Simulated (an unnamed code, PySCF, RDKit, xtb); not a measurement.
**Which structure has the formula SiCF?**

Task: start from the formula SiCF (odd number of electrons), draw up candidate structures, narrow them down in stages, and characterise the one that lies lowest at 600 K.

The funnel: GFN2-xTB relaxations, single points with a density functional, relaxations at PBE0-D3(BJ)/def2-SVP, harmonic vibrations, and a last energy at a higher level. All values are calculated.

### Step 1. Drawing up candidates

All bonding patterns within simple valence rules are listed by program: one Lewis structure each, at most two rings and one unusual centre or charged pair. O–O, O–halogen and N–halogen bonds and N–N–N chains are not drawn. That gives 2 candidates.

| label | SMILES | spin |
| --- | --- | --- |
| c266 | FC#[Si] | doublet |
| c645 | [C]#[Si]F | doublet |

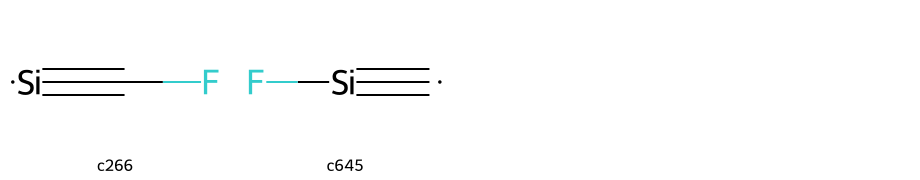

Structural formulas of the candidates.

Candidates are built by distance geometry, with a force field where one applies, in up to four conformers (letters a to d). 2 starts with atoms placed at random are added, to find patterns that the rules miss.

### Step 2. First filter: tight binding

All 4 starts are relaxed the same way. One of them, c677 (atoms placed at random), in full:

File start.xyz:

```xyz
3
c677
C     -0.958680     0.609210     0.709450
F      0.633790     1.541530     0.396550
Si     0.800750    -0.051990    -1.092630
```

Launch:

```
$ xtb start.xyz --gfn 2 --opt --uhf 1
```

Output (excerpt; [...] marks lines left out):

```text
* xtb version 6.7.1
[...]
          :  # basis functions                  18          :
[...]
          :  # electrons                        15          :
[...]
          :  Hamiltonian                  GFN2-xTB          :
[...]
          :  net charge                          0          :
          :  unpaired electrons                  1          :
[...]
   *** convergence criteria satisfied after 25 iterations ***
[...]
   *** GEOMETRY OPTIMIZATION CONVERGED AFTER 17 ITERATIONS ***
[...]
   *** convergence criteria satisfied after 3 iterations ***
[...]
         ::                     SUMMARY                     ::
         :::::::::::::::::::::::::::::::::::::::::::::::::::::
         :: total energy              -8.419310524903 Eh    ::
         :: gradient norm              0.000701863155 Eh/a0 ::
         :: HOMO-LUMO gap              2.036381877479 eV    ::
         ::.................................................::
         :: SCC energy                -8.465955970073 Eh    ::
         :: -> isotropic ES            0.008658769614 Eh    ::
         :: -> anisotropic ES          0.002795798539 Eh    ::
         :: -> anisotropic XC         -0.012421211407 Eh    ::
         :: -> dispersion             -0.001190434154 Eh    ::
         :: repulsion energy           0.046645445170 Eh    ::
         :: add. restraining           0.000000000000 Eh    ::
         :: total charge               0.000000000000 e     ::
         :::::::::::::::::::::::::::::::::::::::::::::::::::::
[...]
         8        1.0439           -0.3128306              -8.5126 (HOMO)
         9                         -0.2379950              -6.4762 (LUMO)
[...]
     #   Z          covCN         q      C6AA      α(0)
     1   6 C        1.670    -0.091    34.116     9.471
     2   9 F        0.786    -0.204    11.275     3.966
     3  14 Si       0.889     0.295   229.012    32.885
[...]
     #   Z sym  total        # sym  WBO       # sym  WBO       # sym  WBO
 ---------------------------------------------------------------------------
     1   6 C    3.228 --     3 Si   2.186     2 F    1.042
     2   9 F    1.174 --     1 C    1.042     3 Si   0.132
     3  14 Si   2.318 --     1 C    2.186     2 F    0.132
 ---------------------------------------------------------------------------
[...]
molecular dipole:
                 x           y           z       tot (Debye)
 q only:        0.182      -0.964      -0.958
   full:        0.376      -0.973      -1.102       3.858
molecular quadrupole (traceless):
[...]
          | TOTAL ENERGY               -8.419310524903 Eh   |
          | GRADIENT NORM               0.000701863155 Eh/α |
          | HOMO-LUMO GAP               2.036381877479 eV   |
           -------------------------------------------------
[...]
```

### Step 3. What the search left

4 of the 4 relaxations converged; 2 ended on a minimum already found. 2 distinct structures remain:

```
label             start  SMILES after     spin  energy (kcal/mol)
c645a             drawn     [C]#[Si]F  doublet                0.0
 c670  random and drawn       FC#[Si]  doublet               19.6
```

GFN2-xTB has no spin polarisation, so it can't rank spin states and is rough for open shells.

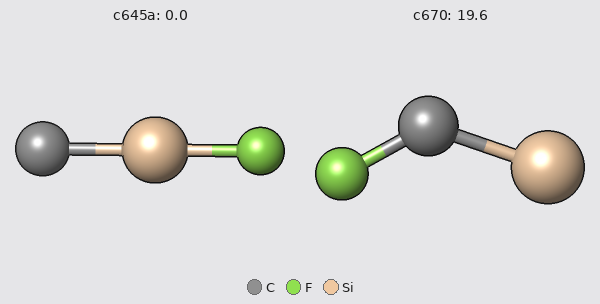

The 2 lowest minima that did not fall apart, with their GFN2-xTB energies in kcal/mol.

### Step 4. Second filter: single points

A choice of the minima (the low ones first, few conformers of a pattern, up to a cap) and the lowest that fell apart get a single point at r2SCAN-D4/def2-SVP on the tight-binding geometry, and one at HF/STO-3G for comparison. The first, c645a:

File input.yaml:

```yaml
basis:
  gaussian: {orbitals: def2-SVP}
crystal:
  periodic: [false, false, false]
  atoms:
    - {symbol: C, position_ang: [-3.155801, 1.674309, -0.328636]}
    - {symbol: F, position_ang: [-0.389154, 2.185848, 1.393846]}
    - {symbol: Si, position_ang: [-1.728374, 1.938496, 0.560151]}
hamiltonian: {xc: r2scan, dispersion: d4}
scf: {lower_state_search: off}
total_charge: 0
magnetization: {spin_polarized: true, initial_magnetization: 1}
```

Launch:

```
$ dft run input.yaml --threads 1 --pin off --max-ram 2610MiB --events-out events.jsonl --progress --plain --runs-dir runs
```

Output (excerpt; [...] marks lines left out):

```text
Warning: RAYON_NUM_THREADS=1 ignored (pool sized by the plan → 1); use --threads N
Functional definition: r2SCAN
  name "r2SCAN"
[...]
502 factors; their error is unknown
[...]
mean field -11617.90873823 eV, -426.9502712284 hartree, gradient 1.5e-6 eV, S^2 0.761165; 0 other end points of the search recorded, 0 dependent functions left out
reference -11617.90874587 eV, -426.9502715093 hartree; 15, 14 occupied and 31, 32 virtual orbitals, 502 factors
Total energy: -11617.91913792 eV, -426.9506534102 hartree
Checks for a lower state left out: stability, starts, cluster_reference, orbital_swaps, neighbouring_geometries, increment
```

Wall time 1.7 s (1 thread of Intel Xeon Platinum 8375C at 2.90GHz (Ice Lake), shared host).

Relative energies in kcal/mol, each column from its lowest structure that stays in one piece:

```
label     SMILES     spin  GFN2-xTB  HF/STO-3G  r2SCAN-D4/def2-SVP
 c670    FC#[Si]  doublet      19.6        0.0                 0.0
c645a  [C]#[Si]F  doublet       0.0       77.5                17.8
```

### Step 5. Relaxing the best candidates

2 candidates are relaxed at PBE0-D3(BJ)/def2-SVP (chosen among the lowest in one piece); 1 did not finish. The first, c670:

File input.xyz:

```xyz
3

C      0.081203    -0.129759     0.399686
F      0.039472    -1.218690     1.196158
Si     1.408585     0.846849    -0.154463
```

File run.py:

```python
from pyscf import gto, dft
from pyscf.geomopt.geometric_solver import kernel as optimise

mol = gto.Mole()
mol.atom = 'input.xyz'
mol.spin = 1
mol.max_memory = 1860
mol.verbose = 3
mol.basis = 'def2-svp'
mol.build()

ks = dft.UKS(mol)
ks.xc = 'pbe0'
ks = ks.density_fit(auxbasis='def2-universal-jkfit')
ks.max_cycle = 100
ks.grids.level = 4
ks.disp = 'd3bj'
ks.conv_tol = 1e-10
converged, mol_eq = optimise(ks, maxsteps=100, convergence_set='GAU_TIGHT')
print('converged:', converged)
print(mol_eq.tostring())

ks.reset(mol_eq)
mol = mol_eq
ks.kernel()
if not ks.converged:
    ks = ks.newton().run(ks.mo_coeff, ks.mo_occ)
etot = ks.e_tot
print(f'total energy: {etot:.8f} hartree')
```

Launch:

```
$ OMP_NUM_THREADS=1 python run.py
```

Output:

```text
#|     Arguments passed to driver run_optimizer():      |#
convergence_set           GAU_TIGHT
maxiter                   100
----------------------------------------------------------
Custom engine selected.
Bonds will be generated from interatomic distances less than 1.20 times sum of covalent radii
9 internal coordinates being used (instead of 9 Cartesians)
Internal coordinate system (atoms numbered from 1):
Distance 1-2
Distance 1-3
Angle 2-1-3
Translation-X 1-3
Translation-Y 1-3
Translation-Z 1-3
Rotation-A 1-3
Rotation-B 1-3
Rotation-C 1-3
> ===== Optimization Info: ====
> Job type: Energy minimization
> Maximum number of optimization cycles: 100
> Initial / maximum trust radius (Angstrom): 0.100 / 0.300
> Convergence Criteria:
> Will converge when all 5 criteria are reached:
>  |Delta-E| < 1.00e-06
>  RMS-Grad  < 1.00e-05
>  Max-Grad  < 1.50e-05
>  RMS-Disp  < 4.00e-05
>  Max-Disp  < 6.00e-05
> === End Optimization Info ===

Geometry optimization cycle 1
Cartesian coordinates (Angstrom)
 Atom        New coordinates             dX        dY        dZ
   C   0.081203  -0.129759   0.399686    0.000000  0.000000  0.000000
   F   0.039472  -1.218690   1.196158    0.000000  0.000000  0.000000
  Si   1.408585   0.846849  -0.154463    0.000000  0.000000  0.000000

WARN: Mole.unit (angstrom) is changed to Bohr

WARN: HOMO -0.20770852220638 >= LUMO -0.20770852220638

converged SCF energy = -426.805671917487  <S^2> = 0.80512896  2S+1 = 2.0543894
--------------- DFUKS_Scanner gradients ---------------
         x                y                z
0 C    -0.0247213443     0.0355598993    -0.0292558089
1 F     0.0133109603    -0.0320234994     0.0252200380
2 Si     0.0113956569    -0.0035494912     0.0040285060
----------------------------------------------
cycle 1: E = -426.805671917  dE = -426.806  norm(grad) = 0.0687676
Step    0 : Gradient = 3.970e-02/5.226e-02 (rms/max) Energy = -426.8056719175
Hessian Eigenvalues: 5.00000e-02 5.00000e-02 5.00000e-02 ... 2.50000e-01 3.16167e-01 5.50703e-01

Geometry optimization cycle 2
Cartesian coordinates (Angstrom)
 Atom        New coordinates             dX        dY        dZ
   C   0.144752  -0.158885   0.429196    0.063549 -0.029126  0.029510
   F  -0.007685  -1.216433   1.188924   -0.047157  0.002257 -0.007234
  Si   1.392661   0.874134  -0.176508   -0.015924  0.027285 -0.022045
converged SCF energy = -426.813263481498  <S^2> = 0.78959879  2S+1 = 2.0392144
--------------- DFUKS_Scanner gradients ---------------
         x                y                z
0 C    -0.0222217087     0.0177057884    -0.0157993007
1 F     0.0108283430    -0.0160197792     0.0131396029
2 Si     0.0114041562    -0.0016861594     0.0026571377
----------------------------------------------
cycle 2: E = -426.813263481  dE = -0.00759156  norm(grad) = 0.0417542
Step    1 : Displace = 5.634e-02/7.576e-02 (rms/max) Trust = 1.000e-01 (=) Grad = 2.411e-02/3.251e-02 (rms/max) E (change) = -426.8132634815 (-7.592e-03) Quality = 1.761
Hessian Eigenvalues: 4.99998e-02 5.00000e-02 5.00000e-02 ... 5.91717e-02 3.15004e-01 5.98931e-01

Geometry optimization cycle 3
Cartesian coordinates (Angstrom)
 Atom        New coordinates             dX        dY        dZ
   C   0.316206  -0.229768   0.502795    0.171455 -0.070883  0.073599
   F  -0.119441  -1.193185   1.158091   -0.111756  0.023248 -0.030833
  Si   1.332399   0.921878  -0.219059   -0.060262  0.047744 -0.042551
converged SCF energy = -426.822328480367  <S^2> = 0.76145453  2S+1 = 2.0114219
--------------- DFUKS_Scanner gradients ---------------
         x                y                z
0 C    -0.0208863737    -0.0243688748     0.0153491295
1 F     0.0192136517     0.0284666943    -0.0185951501
2 Si     0.0016714628    -0.0041149512     0.0032374497
----------------------------------------------
cycle 3: E = -426.82232848  dE = -0.009065  norm(grad) = 0.0531148
Step    2 : Displace = 1.432e-01/1.997e-01 (rms/max) Trust = 1.414e-01 (+) Grad = 3.067e-02/3.906e-02 (rms/max) E (change) = -426.8223284804 (-9.065e-03) Quality = 0.855
Hessian Eigenvalues: 4.99997e-02 5.00000e-02 5.00000e-02 ... 6.26811e-02 3.19127e-01 7.69410e-01

Geometry optimization cycle 4
Cartesian coordinates (Angstrom)
 Atom        New coordinates             dX        dY        dZ
   C   0.379220  -0.248568   0.524797    0.063013 -0.018800  0.022002
   F  -0.163703  -1.196393   1.155628   -0.044262 -0.003208 -0.002463
  Si   1.313930   0.944649  -0.238212   -0.018469  0.022771 -0.019153
converged SCF energy = -426.824735685683  <S^2> = 0.75777506  2S+1 = 2.00776
--------------- DFUKS_Scanner gradients ---------------
         x                y                z
0 C    -0.0103244637    -0.0094597739     0.0056854280
1 F     0.0092894605     0.0111050913    -0.0070254161
2 Si     0.0010428518    -0.0016345843     0.0013342013
----------------------------------------------
cycle 4: E = -426.824735686  dE = -0.00240721  norm(grad) = 0.0222018
Step    3 : Displace = 5.166e-02/6.915e-02 (rms/max) Trust = 2.000e-01 (+) Grad = 1.282e-02/1.609e-02 (rms/max) E (change) = -426.8247356857 (-2.407e-03) Quality = 1.423
Updating Hessian using 3 steps from history
Hessian Eigenvalues: 4.62618e-02 5.00000e-02 5.00000e-02 ... 5.00013e-02 3.16387e-01 5.90738e-01

[... 6 lines left out ...]
converged SCF energy = -426.825378735892  <S^2> = 0.75664611  2S+1 = 2.0066351
[... 16 lines left out ...]
converged SCF energy = -426.825390910619  <S^2> = 0.75672755  2S+1 = 2.0067163
[... 16 lines left out ...]
converged SCF energy = -426.825391093558  <S^2> = 0.75671585  2S+1 = 2.0067046
[... 16 lines left out ...]
converged SCF energy = -426.825391098229  <S^2> = 0.75671641  2S+1 = 2.0067052
[... 16 lines left out ...]
converged SCF energy = -426.82539105455  <S^2> = 0.7567269  2S+1 = 2.0067156
[... 17 lines left out ...]
converged SCF energy = -426.825390989956  <S^2> = 0.75673365  2S+1 = 2.0067223
[... 16 lines left out ...]
converged SCF energy = -426.825391051905  <S^2> = 0.75673235  2S+1 = 2.0067211
[... 16 lines left out ...]
converged SCF energy = -426.825391119598  <S^2> = 0.75672906  2S+1 = 2.0067178
[... 16 lines left out ...]
converged SCF energy = -426.825391174048  <S^2> = 0.75672413  2S+1 = 2.0067129
[... 16 lines left out ...]
converged SCF energy = -426.825391183597  <S^2> = 0.75671834  2S+1 = 2.0067071
[... 16 lines left out ...]
converged SCF energy = -426.825391167752  <S^2> = 0.75671429  2S+1 = 2.0067031
[... 16 lines left out ...]
converged SCF energy = -426.825391141303  <S^2> = 0.75672315  2S+1 = 2.0067119
[... 16 lines left out ...]
converged SCF energy = -426.825391097518  <S^2> = 0.75671015  2S+1 = 2.0066989
[... 16 lines left out ...]
converged SCF energy = -426.825391146104  <S^2> = 0.75671467  2S+1 = 2.0067034
[... 16 lines left out ...]
converged SCF energy = -426.825391071699  <S^2> = 0.75672539  2S+1 = 2.0067141
[... 16 lines left out ...]
converged SCF energy = -426.82539111119  <S^2> = 0.75671301  2S+1 = 2.0067018
[... 16 lines left out ...]
converged SCF energy = -426.825391097934  <S^2> = 0.75671661  2S+1 = 2.0067054
[... 8 lines left out ...]
Not rejecting step - energy change meets convergence criteria
[... 8 lines left out ...]
converged SCF energy = -426.825391015369  <S^2> = 0.75672018  2S+1 = 2.0067089
[... 4 lines left out ...]
2 Si     0.0000341201     0.0000479724    -0.0000300816
----------------------------------------------
cycle 22: E = -426.825391015  dE = 8.25652e-08  norm(grad) = 8.61898e-05
Step   21 : Displace = 5.744e-05/7.624e-05 (rms/max) Trust = 5.665e-05 (-) Grad = 4.886e-05/6.768e-05 (rms/max) E (change) = -426.8253910154 (+8.257e-08) Quality = -1.877
Not rejecting step - energy change meets convergence criteria
Hessian Eigenvalues: 1.66863e-05 2.34041e-02 4.95943e-02 ... 6.09556e-02 5.45258e-01 9.68359e-01

Geometry optimization cycle 23
Cartesian coordinates (Angstrom)
 Atom        New coordinates             dX        dY        dZ
   C   0.433789  -0.282588   0.536023   -0.002822 -0.007555 -0.006114
   F  -0.209531  -1.215975   1.120736   -0.003696 -0.012497 -0.014878
  Si   1.290061   0.959796  -0.242117   -0.001625 -0.000902  0.005645
converged SCF energy = -426.825390933115  <S^2> = 0.75672129  2S+1 = 2.00671
--------------- DFUKS_Scanner gradients ---------------
         x                y                z
0 C    -0.0000353590    -0.0000504507     0.0000224679
1 F    -0.0000112760    -0.0000197396    -0.0000023804
2 Si     0.0000440047     0.0000628233    -0.0000372204
----------------------------------------------
cycle 23: E = -426.825390933  dE = 8.22539e-08  norm(grad) = 0.000109961
Step   22 : Displace = 2.754e-05/3.541e-05 (rms/max) Trust = 2.832e-05 (-) Grad = 6.289e-05/8.486e-05 (rms/max) E (change) = -426.8253909331 (+8.225e-08) Quality = -1.240
Not rejecting step - energy change meets convergence criteria
Hessian Eigenvalues: 1.20757e-05 2.32853e-02 4.91129e-02 ... 6.10579e-02 5.51651e-01 5.83022e-01

Geometry optimization cycle 24
Cartesian coordinates (Angstrom)
 Atom        New coordinates             dX        dY        dZ
   C   0.433761  -0.282738   0.535889   -0.000028 -0.000150 -0.000134
   F  -0.209604  -1.216231   1.120347   -0.000073 -0.000256 -0.000388
  Si   1.289997   0.959777  -0.241907   -0.000064 -0.000020  0.000210
converged SCF energy = -426.825390940208  <S^2> = 0.75671946  2S+1 = 2.0067082
--------------- DFUKS_Scanner gradients ---------------
         x                y                z
0 C    -0.0000139578    -0.0000227514     0.0000050899
1 F    -0.0000040954    -0.0000073927    -0.0000100682
2 Si     0.0000154804     0.0000229287    -0.0000121762
----------------------------------------------
cycle 24: E = -426.82539094  dE = -7.09298e-09  norm(grad) = 4.27174e-05
Step   23 : Displace = 4.257e-05/5.939e-05 (rms/max) Trust = 1.377e-05 (-) Grad = 2.312e-05/2.980e-05 (rms/max) E (change) = -426.8253909402 (-7.093e-09) Quality = 0.845
Hessian Eigenvalues: 1.19849e-05 2.33454e-02 4.68463e-02 ... 6.06578e-02 3.81570e-01 5.62058e-01

Geometry optimization cycle 25
Cartesian coordinates (Angstrom)
 Atom        New coordinates             dX        dY        dZ
   C   0.433637  -0.283058   0.535594   -0.000124 -0.000320 -0.000295
   F  -0.209757  -1.216796   1.119616   -0.000153 -0.000565 -0.000731
  Si   1.289917   0.959741  -0.241555   -0.000080 -0.000036  0.000352
converged SCF energy = -426.825390937414  <S^2> = 0.75671735  2S+1 = 2.0067061
--------------- DFUKS_Scanner gradients ---------------
         x                y                z
0 C     0.0000021822     0.0000018308    -0.0000113826
1 F     0.0000018990     0.0000007759    -0.0000144164
2 Si    -0.0000065407    -0.0000095460     0.0000086112
----------------------------------------------
cycle 25: E = -426.825390937  dE = 2.79442e-09  norm(grad) = 2.36173e-05
Step   24 : Displace = 3.285e-05/4.593e-05 (rms/max) Trust = 1.947e-05 (+) Grad = 1.057e-05/1.480e-05 (rms/max) E (change) = -426.8253909374 (+2.794e-09) Quality = -0.615
Hessian Eigenvalues: 1.19922e-05 9.91735e-03 4.99564e-02 ... 7.93576e-02 5.17731e-01 6.66848e-01

Geometry optimization cycle 26
Cartesian coordinates (Angstrom)
 Atom        New coordinates             dX        dY        dZ
   C   0.433591  -0.283037   0.535574   -0.000046  0.000021 -0.000019
   F  -0.209732  -1.216813   1.119619    0.000025 -0.000017  0.000003
  Si   1.289938   0.959737  -0.241539    0.000021 -0.000004  0.000016
converged SCF energy = -426.825390937074  <S^2> = 0.75671691  2S+1 = 2.0067057
--------------- DFUKS_Scanner gradients ---------------
         x                y                z
0 C    -0.0000007764     0.0000044416    -0.0000133055
1 F     0.0000037510    -0.0000004879    -0.0000134282
2 Si    -0.0000054274    -0.0000108975     0.0000095518
----------------------------------------------
cycle 26: E = -426.825390937  dE = 3.39696e-10  norm(grad) = 2.51285e-05
Step   25 : Displace = 1.799e-05/2.534e-05 (rms/max) Trust = 9.737e-06 (-) Grad = 1.162e-05/1.569e-05 (rms/max) E (change) = -426.8253909371 (+3.397e-10) Quality = -0.255
Hessian Eigenvalues: 1.20024e-05 1.68347e-02 4.99559e-02 ... 1.10771e-01 5.35758e-01 7.02328e-01

Geometry optimization cycle 27
Cartesian coordinates (Angstrom)
 Atom        New coordinates             dX        dY        dZ
   C   0.433582  -0.283061   0.535578   -0.000009 -0.000024  0.000004
   F  -0.209759  -1.216857   1.119604   -0.000027 -0.000044 -0.000015
  Si   1.289958   0.959764  -0.241557    0.000020  0.000028 -0.000018
converged SCF energy = -426.825390936105  <S^2> = 0.75671821  2S+1 = 2.006707
--------------- DFUKS_Scanner gradients ---------------
         x                y                z
0 C    -0.0000128506    -0.0000143556    -0.0000006722
1 F    -0.0000053442    -0.0000129790    -0.0000061116
2 Si     0.0000157462     0.0000204034    -0.0000104004
----------------------------------------------
cycle 27: E = -426.825390936  dE = 9.69521e-10  norm(grad) = 3.71275e-05
Step   26 : Displace = 3.405e-05/4.668e-05 (rms/max) Trust = 4.869e-06 (-) Grad = 1.962e-05/2.717e-05 (rms/max) E (change) = -426.8253909361 (+9.695e-10) Quality = -0.538
Hessian Eigenvalues: 1.19902e-05 3.15411e-02 4.99575e-02 ... 3.61505e-01 5.56783e-01 6.44906e-01

Geometry optimization cycle 28
Cartesian coordinates (Angstrom)
 Atom        New coordinates             dX        dY        dZ
   C   0.433548  -0.283173   0.535475   -0.000034 -0.000111 -0.000103
   F  -0.209818  -1.217060   1.119310   -0.000059 -0.000204 -0.000294
  Si   1.289929   0.959766  -0.241390   -0.000029  0.000002  0.000167
converged SCF energy = -426.825390935753  <S^2> = 0.75671767  2S+1 = 2.0067064
--------------- DFUKS_Scanner gradients ---------------
         x                y                z
0 C    -0.0000024313     0.0000000763    -0.0000100191
1 F    -0.0000026850    -0.0000086790    -0.0000085846
2 Si     0.0000027136     0.0000017892     0.0000014053
----------------------------------------------
cycle 28: E = -426.825390936  dE = 3.51235e-10  norm(grad) = 1.65852e-05
Step   27 : Displace = 2.009e-05/2.806e-05 (rms/max) Trust = 4.000e-06 (-) Grad = 4.163e-06/5.354e-06 (rms/max) E (change) = -426.8253909358 (+3.512e-10) Quality = -0.140
Hessian Eigenvalues: 1.19902e-05 3.15411e-02 4.99575e-02 ... 3.61505e-01 5.56783e-01 6.44906e-01
Converged! =D

converged: True
C           0.43354779       -0.28317283        0.53547507
F          -0.20981772       -1.21706028        1.11931024
Si          1.28992905        0.95976608       -0.24138961

WARN: HOMO -0.219754201611028 >= LUMO -0.219754201611028

converged SCF energy = -426.825390998569  <S^2> = 0.75671705  2S+1 = 2.0067058
total energy: -426.82539100 hartree
```

Hardware: 1 thread of Intel Xeon Platinum 8375C at 2.90GHz (Ice Lake), shared host.

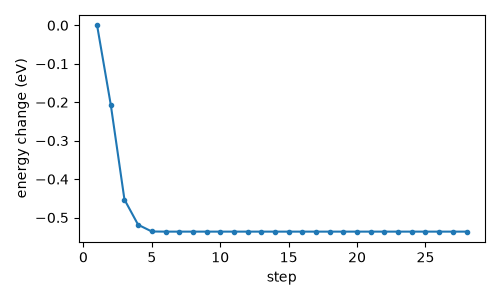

Energy along the run, all evaluated steps.

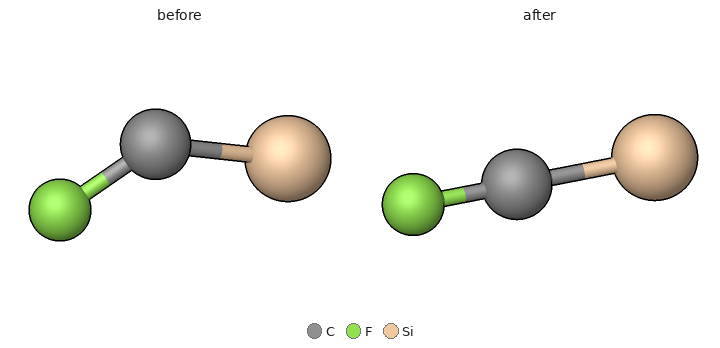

Before and after, at one scale.

After the run. Bond lengths: C1–F2 1.276 Å, C1–Si3 1.698 Å. Angles: F2–C1–Si3 180.0°.

(Part 1 of 2 ends here.)
